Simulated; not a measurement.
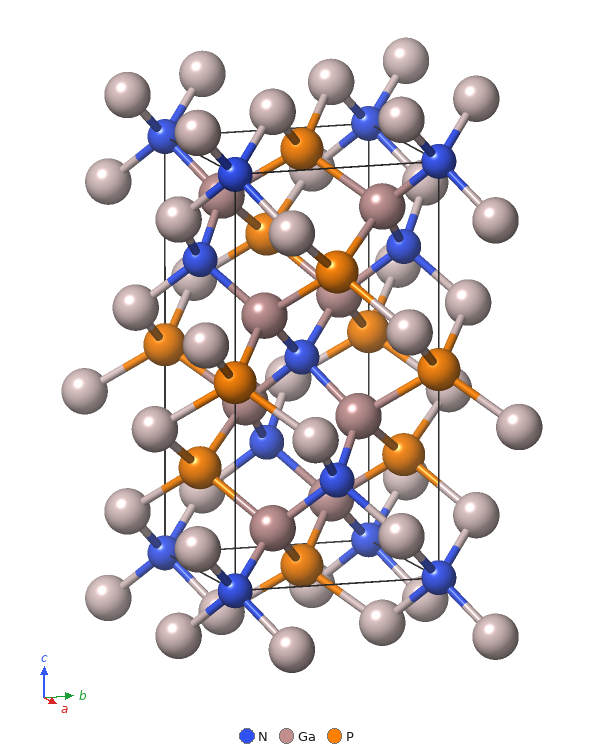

An orthographic ball-and-stick view of the structure, slightly off an axis. The conventional unit cell is outlined; an atom on or near a face, edge or corner is repeated at each equivalent position. Periodic images bonded to atoms of the box are shown as well, in fainter colours.

Ga2PN, space group I-42d (No. 122), a = 4.990 Å, b = 4.990 Å, c = 9.815 Å, α = 90.00°, β = 90.00°, γ = 90.00°. Origin of the cell: a structure type filled with these elements by a generator (whether the compound takes this form wasn't checked). Earlier steps of the study may have refined or changed the cell and positions. It was the input of a calculation with the program.

This one geometry was computed with an electronic-structure code (DFT, plane waves, PAW) at five levels of theory: HSE06, PBE with spin-orbit coupling, PBE0, r2SCAN and PBE. It was relaxed beforehand with r2SCAN.

> Which level gives the highest pressure at this volume, and what does that say about its equilibrium volume?

Highest: PBE with spin-orbit coupling (3.7 GPa) and PBE (3.7 GPa), which points to the largest equilibrium volume. Lowest, with the smallest volume: HSE06 (0.2 GPa), PBE0 (0.0 GPa) and r2SCAN (0.0 GPa). Levels within 0.5 GPa of each other can't be told apart.

> How does the band gap change with the level of theory?

PBE with spin-orbit coupling: a gap of 1.35 eV, direct; PBE: a gap of 1.35 eV, direct; r2SCAN: a gap of 1.77 eV, direct; HSE06: a gap of 2.34 eV, direct; PBE0: a gap of 3.00 eV, direct.

> Collect the results in a table.

| level | cutoff (eV) | k-mesh of the run's cell | gap (eV) | pressure (GPa) |
| --- | --- | --- | --- | --- |
| HSE06 | 420 | 4×4×4 | 2.34 | 0.2 |
| PBE with spin-orbit coupling | 420 | 8×8×8 | 1.35 | 3.7 |
| PBE0 | 420 | 4×4×4 | 3.00 | 0.0 |
| r2SCAN | 500 | 8×8×8 | 1.77 | 0.0 |
| PBE | 420 | 8×8×8 | 1.35 | 3.7 |

Gaps are taken on the k-mesh, the band path or extra points of each run.

Time and hardware: 5 timed runs behind this (inputs of 8 atoms) took 18 to 96 s of wall time each (median 26 s), on 2 threads of AMD EPYC 7R13 (Zen 3), plus one NVIDIA H100 GPU for 3 of the runs. For example: PBE band structure, 18 s on 2 threads; r2SCAN single point, 26 s on 2 threads; HSE06 single point, 58 s on one NVIDIA H100 GPU, with 2 threads; PBE0 single point, 96 s on one NVIDIA H100 GPU, with 2 threads. The times give a sense of scale, and aren't a controlled comparison. The hosts were shared, so the times are rough. The program was a development build.
